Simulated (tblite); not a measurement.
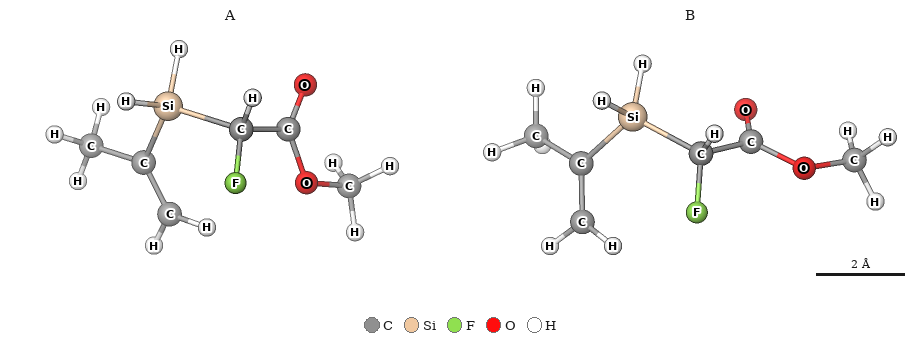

Two geometries of C6H11FO2Si, drawn at one scale. One is the start of a relaxation, the other its converged end. The picture is a ball-and-stick view, seen face on.

The calculation used GFN2-xTB geometry optimisation, gas phase (tblite). 

Which of the two is the end point?

Structure A is the relaxed one. An H atom moves most after the best rigid fit: 1.62 Å. By element the largest moves are H 1.62 Å, C 1.28 Å, O 1.17 Å, F 1.15 Å, Si 0.34 Å. Near-neighbour distances that change, for instance: C–Si 1.845 → 1.938 Å, C–O 1.402 → 1.333 Å, C–O 1.250 → 1.207 Å, C–H 1.134 → 1.092 Å. Bond angles that change, for instance: C–Si–H 113.5° → 106.0°, O–C–H 112.6° → 106.1°, H–C–H 104.5° → 110.5°. Among other motions, groups turn about C–C by about 65°, C–O by about 50°, C–C by about 50°. After 112 geometry steps the energy has fallen by 0.778 eV.

Run time: the GFN2-xTB geometry optimisation behind this (21 atoms in its input) took 1.9 s (wall time) on one thread of Arm Neoverse N1, with a peak memory of 0.18 GiB. The host was shared with other jobs, which can slow a run.
